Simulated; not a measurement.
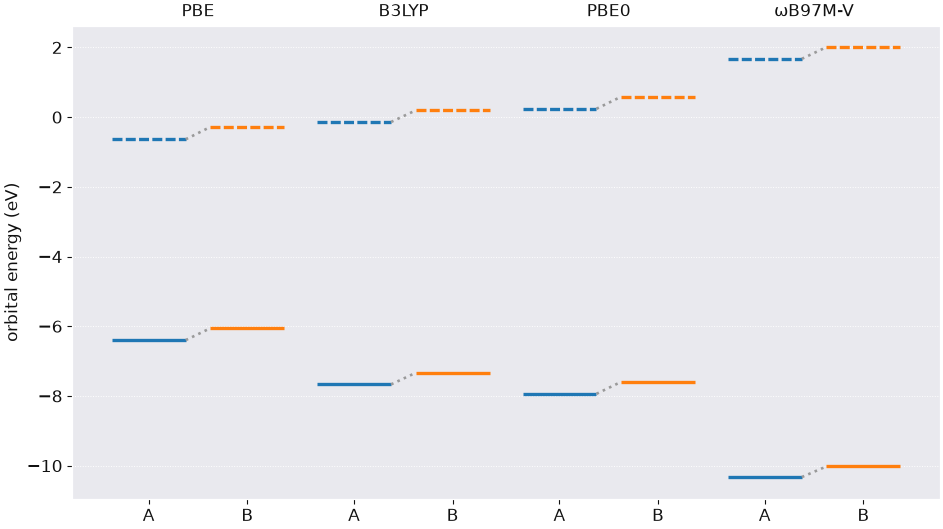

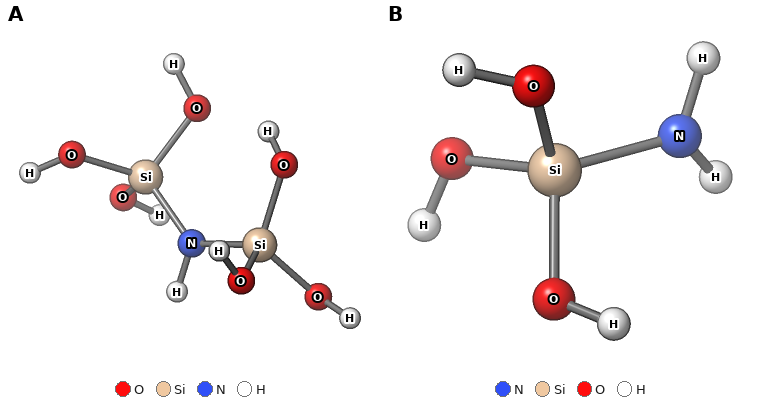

One change: A, Si₂NH₇O₆ (SMILES O[Si](O)(O)N[Si](O)(O)O), becomes B, SiNH₅O₃ (SMILES N[Si](O)(O)O). SiH₃O₃ (bound through Si) on N is replaced by H. HOMO (solid) and LUMO (dashed) computed in def2-TZVPP at PBE0-D4/def2-TZVP geometries, both minima by their frequencies, gas phase. Empty levels above zero depend strongly on the basis.

Q: What does the change do to HOMO and LUMO?

A: PBE: the HOMO rises by 0.34 eV, the LUMO rises by 0.36 eV, and the separation goes from 5.76 to 5.78 eV. B3LYP: the HOMO rises by 0.33 eV, the LUMO rises by 0.33 eV, and the separation goes from 7.53 to 7.53 eV. PBE0: the HOMO rises by 0.34 eV, the LUMO rises by 0.35 eV, and the separation goes from 8.18 to 8.18 eV. ωB97M-V: the HOMO rises by 0.31 eV, the LUMO rises by 0.34 eV, and the separation goes from 12.00 to 12.03 eV.

Q: Do the functionals agree on the effect?

A: They agree on the direction for both levels; the HOMO shift lies between 0.31 and 0.34 eV and the LUMO shift between 0.33 and 0.36 eV, while the separations themselves differ by up to 6.3 eV between functionals.

Known limits of this run: one conformer of each flexible molecule.
